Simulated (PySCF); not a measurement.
C5H10Si2: saddle-point search

The run: saddle-point search of C5H10Si2. Method and program: PBE0-D3(BJ)/def2-SVP saddle search from the GFN2-xTB point and Hessian, gas phase (PySCF 2.14.0).

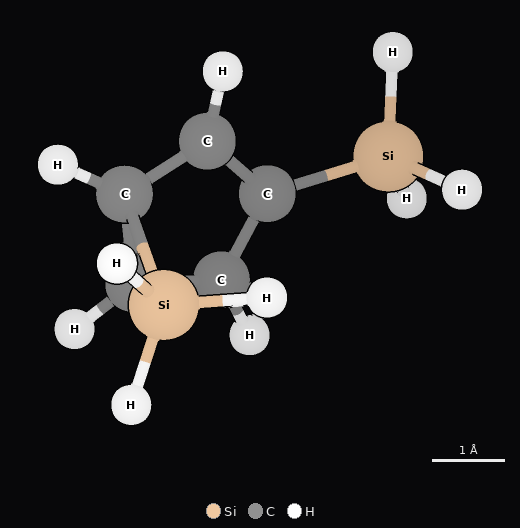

Figure 1. The structure as given in the input (ball-and-stick view, seen at a tilt).

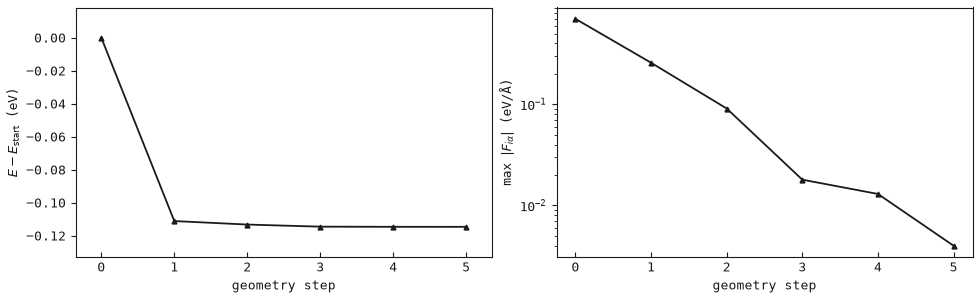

Figure 2. Progress of the saddle-point search, step by step (steps are counted from 0).

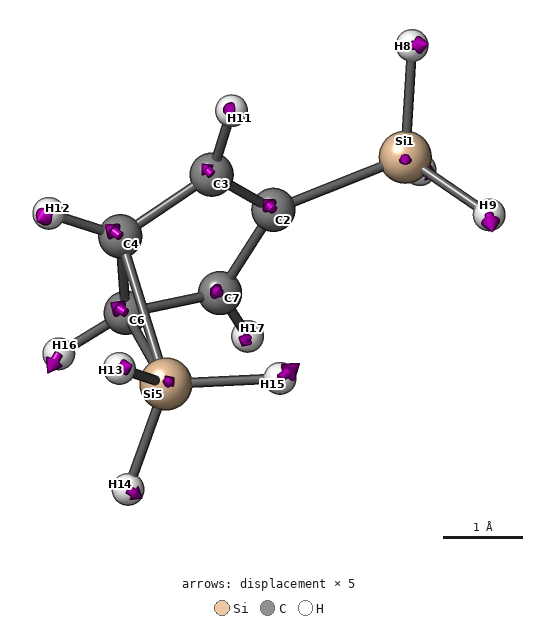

Figure 3. The starting structure with the displacements as pink arrows, magnified 5 times (ball-and-stick view, seen at a tilt). The two geometries are laid on each other by the best rigid fit. The energy falls by 0.115 eV in 5 geometry steps. Largest force component: 0.7 eV/Å at the start, 0.004 eV/Å at the end. The largest move after the best rigid fit is that of H15, 0.072 Å. Largest moves by element: H 0.072 Å, C 0.057 Å, Si 0.031 Å. Among the contacts that change: C4–Si5 2.098 → 2.132 Å, Si5–H15 1.452 → 1.482 Å, Si1–H10 1.466 → 1.495 Å, C3–H11 1.076 → 1.091 Å. Among the angles that change: Si5–C4–H12 108.2° → 104.9°, C3–C4–Si5 107.1° → 105.0°. (Atoms are counted from 1 in the order of the input.)

The input and output of the run follow.

### Input file
```
{"job": {"xc": "PBE0", "basis": "def2-SVP", "kind": "refine"}, "charge": 0, "multiplicity": 1}
Si     2.754613     0.270079    -0.012840
C      0.942233    -0.048601    -0.344029
C      0.036923     0.853215    -0.906650
C     -1.241502     0.277326    -0.942706
Si    -1.952655     0.232814     1.030262
C     -1.107316    -1.063996    -0.385151
C      0.244366    -1.220277    -0.044734
H      3.272008     1.227576    -0.995036
H      2.935023     0.827910     1.335137
H      3.500538    -0.988447    -0.108131
H      0.277982     1.844296    -1.247929
H     -2.047120     0.592104    -1.582534
H     -2.941545     1.305005     0.835757
H     -2.728920    -0.812228     1.716314
H     -0.816570     0.674859     1.819106
H     -1.801036    -1.867495    -0.560176
H      0.672977    -2.104139     0.393340
```

The first line tells a small driver script what to run in PySCF; the rest is the geometry in Å.

Launched with:
```bash
OMP_NUM_THREADS=1 python <driver script> task.json out
```

### What the program printed
```
step      E/eV     max force
  0    -21080.15268   0.7054
  1    -21080.26378   0.3154
  2    -21080.26590   0.1199
  3    -21080.26718   0.0215
  4    -21080.26727   0.0152
  5    -21080.26728   0.0054
```

### Trajectory as extended XYZ (Å, eV, eV/Å), 6 frames, from step=0 to step=5
```
17
Properties=species:S:1:pos:R:3:forces:R:3 step=0 energy=-21080.15268
Si    2.7546    0.2701   -0.0128   -0.7010  -0.0770  -0.0140
C     0.9422   -0.0486   -0.3440    0.6300   0.0350  -0.0670
C     0.0369    0.8532   -0.9066   -0.0010   0.1980   0.0130
C    -1.2415    0.2773   -0.9427    0.1960  -0.2950  -0.2040
Si   -1.9527    0.2328    1.0303    0.0340  -0.1020  -0.2560
C    -1.1073   -1.0640   -0.3852    0.1590   0.0930  -0.3650
C     0.2444   -1.2203   -0.0447    0.0300  -0.1290   0.1480
H     3.2720    1.2276   -0.9950    0.2210   0.3660  -0.3530
H     2.9350    0.8279    1.3351    0.1520   0.2000   0.4610
H     3.5005   -0.9884   -0.1081    0.3060  -0.4610  -0.0210
H     0.2780    1.8443   -1.2479    0.0620   0.5700  -0.1420
H    -2.0471    0.5921   -1.5825   -0.5430   0.2450  -0.1990
H    -2.9415    1.3050    0.8358   -0.3890   0.4250  -0.0350
H    -2.7289   -0.8122    1.7163   -0.3070  -0.3840   0.3020
H    -0.8166    0.6749    1.8191    0.4640   0.2000   0.3680
H    -1.8010   -1.8675   -0.5602   -0.4780  -0.4010   0.0690
H     0.6730   -2.1041    0.3933    0.1660  -0.4840   0.2960
17
Properties=species:S:1:pos:R:3:forces:R:3 step=1 energy=-21080.26378
Si    2.7379    0.2782    0.0092    0.1050  -0.0070  -0.0220
C     0.9473   -0.0660   -0.3887    0.0050   0.0370   0.0840
C     0.0329    0.8524   -0.9424    0.0780   0.0830  -0.0660
C    -1.2448    0.2576   -0.9971   -0.2580   0.1660  -0.0730
Si   -1.9280    0.2323    1.0336    0.0140  -0.0360  -0.0950
C    -1.1106   -1.0868   -0.4440   -0.2160  -0.1970   0.0820
C     0.2424   -1.2464   -0.0792    0.0940  -0.0900   0.0060
H     3.3070    1.2436   -0.9843   -0.0260  -0.0300   0.0190
H     2.9264    0.8747    1.3722   -0.0580  -0.0170  -0.0280
H     3.5286   -0.9936   -0.0355   -0.0410   0.0360  -0.0090
H     0.2586    1.8723   -1.2608   -0.0100  -0.0470   0.0280
H    -2.1051    0.6197   -1.5735    0.1560  -0.0660   0.0970
H    -2.9301    1.3391    0.8667    0.0140  -0.0100  -0.0100
H    -2.7138   -0.8242    1.7569    0.0110   0.0000  -0.0140
H    -0.7528    0.6735    1.8201    0.0190   0.0020   0.0000
H    -1.8550   -1.8861   -0.5427    0.1280   0.1290   0.0120
H     0.6590   -2.1402    0.3896   -0.0160   0.0460  -0.0100
17
Properties=species:S:1:pos:R:3:forces:R:3 step=2 energy=-21080.26590
Si    2.7296    0.2797    0.0161   -0.0600   0.0060   0.0200
C     0.9426   -0.0711   -0.4005    0.0370  -0.0140  -0.0410
C     0.0296    0.8457   -0.9595   -0.0310  -0.0200   0.0310
C    -1.2544    0.2570   -1.0002    0.0910  -0.0740   0.0250
Si   -1.9021    0.2355    1.0294   -0.0050   0.0150   0.0430
C    -1.1194   -1.0909   -0.4429    0.0670   0.0720  -0.0370
C     0.2396   -1.2532   -0.0916   -0.0340   0.0330   0.0100
H     3.3038    1.2621   -0.9539   -0.0060  -0.0050   0.0020
H     2.8568    0.8596    1.3924    0.0230  -0.0100  -0.0260
H     3.5270   -0.9839   -0.0298   -0.0010   0.0000   0.0010
H     0.2541    1.8652   -1.2744    0.0090   0.0070   0.0010
H    -2.1104    0.6127   -1.5739   -0.0430   0.0270  -0.0130
H    -2.9000    1.3488    0.8770    0.0030  -0.0140  -0.0040
H    -2.6816   -0.8132    1.7721    0.0010   0.0090  -0.0150
H    -0.7101    0.6733    1.7970   -0.0310  -0.0070  -0.0120
H    -1.8607   -1.8847   -0.5405   -0.0280  -0.0260   0.0120
H     0.6553   -2.1426    0.3830    0.0080   0.0000   0.0040
17
Properties=species:S:1:pos:R:3:forces:R:3 step=3 energy=-21080.26718
Si    2.7398    0.2760    0.0061   -0.0010   0.0080   0.0000
C     0.9471   -0.0642   -0.3825    0.0030  -0.0020  -0.0040
C     0.0344    0.8505   -0.9445    0.0050   0.0110  -0.0040
C    -1.2461    0.2573   -0.9945   -0.0070  -0.0020  -0.0070
Si   -1.9259    0.2355    1.0269    0.0000  -0.0060  -0.0070
C    -1.1115   -1.0874   -0.4339   -0.0110  -0.0180  -0.0040
C     0.2440   -1.2451   -0.0711    0.0080  -0.0110   0.0050
H     3.2948    1.2671   -0.9664   -0.0040  -0.0040   0.0040
H     2.9122    0.8366    1.3839    0.0040  -0.0010  -0.0010
H     3.5289   -0.9909   -0.0773    0.0050  -0.0020   0.0030
H     0.2602    1.8691   -1.2625    0.0000  -0.0050   0.0030
H    -2.0989    0.6109   -1.5768   -0.0040   0.0060   0.0090
H    -2.9289    1.3400    0.8550    0.0000   0.0000  -0.0030
H    -2.7107   -0.8179    1.7555    0.0020   0.0010  -0.0040
H    -0.7511    0.6818    1.8125    0.0030   0.0010   0.0020
H    -1.8492   -1.8860   -0.5359    0.0040   0.0130   0.0110
H     0.6607   -2.1334    0.4056   -0.0050   0.0100  -0.0040
17
Properties=species:S:1:pos:R:3:forces:R:3 step=4 energy=-21080.26727
Si    2.7379    0.2767    0.0079   -0.0010  -0.0010  -0.0040
C     0.9470   -0.0669   -0.3869    0.0000   0.0010   0.0060
C     0.0343    0.8489   -0.9475    0.0040  -0.0020  -0.0010
C    -1.2468    0.2568   -0.9957   -0.0130   0.0050  -0.0060
Si   -1.9216    0.2356    1.0269   -0.0010  -0.0020  -0.0060
C    -1.1128   -1.0883   -0.4355   -0.0070  -0.0090  -0.0010
C     0.2433   -1.2472   -0.0747    0.0010   0.0000  -0.0020
H     3.2924    1.2684   -0.9635    0.0020   0.0000  -0.0010
H     2.9052    0.8387    1.3856   -0.0010   0.0020   0.0020
H     3.5317   -0.9878   -0.0700    0.0000   0.0000  -0.0010
H     0.2607    1.8674   -1.2647    0.0000   0.0010   0.0000
H    -2.1021    0.6137   -1.5730    0.0090  -0.0040   0.0070
H    -2.9238    1.3410    0.8558    0.0000   0.0010   0.0000
H    -2.7070   -0.8170    1.7553    0.0000   0.0000   0.0010
H    -0.7450    0.6806    1.8106    0.0010   0.0010   0.0020
H    -1.8529   -1.8850   -0.5327    0.0060   0.0080   0.0030
H     0.6595   -2.1354    0.4020    0.0000   0.0000   0.0010
17
Properties=species:S:1:pos:R:3:forces:R:3 step=5 energy=-21080.26728
Si    2.7381    0.2767    0.0075    0.0000   0.0000   0.0020
C     0.9471   -0.0671   -0.3862    0.0000   0.0000  -0.0030
C     0.0347    0.8490   -0.9469   -0.0020   0.0010   0.0020
C    -1.2468    0.2573   -0.9955    0.0040  -0.0030   0.0000
Si   -1.9220    0.2349    1.0266    0.0000   0.0000   0.0020
C    -1.1130   -1.0881   -0.4358    0.0030   0.0040  -0.0020
C     0.2431   -1.2475   -0.0749   -0.0010   0.0010   0.0020
H     3.2937    1.2662   -0.9658    0.0000   0.0000  -0.0010
H     2.9050    0.8422    1.3840    0.0010   0.0000  -0.0010
H     3.5318   -0.9881   -0.0680   -0.0010   0.0000   0.0000
H     0.2612    1.8678   -1.2633    0.0000  -0.0010   0.0000
H    -2.1015    0.6146   -1.5726   -0.0020   0.0010   0.0000
H    -2.9243    1.3404    0.8559    0.0000   0.0000   0.0000
H    -2.7070   -0.8180    1.7553    0.0000   0.0000  -0.0010
H    -0.7457    0.6799    1.8113    0.0000   0.0000   0.0000
H    -1.8531   -1.8844   -0.5332   -0.0010  -0.0010   0.0010
H     0.6588   -2.1359    0.4017    0.0000   0.0010   0.0000
```

### Key numbers

- outcome: converged
- total energy: −774.685540 hartree
- hardware: 1 CPU thread, shared host
- wall time: 1.8 min
- peak memory: 0.64 GiB

Hardware: one thread of Arm Neoverse V1. The machine was shared with other jobs.
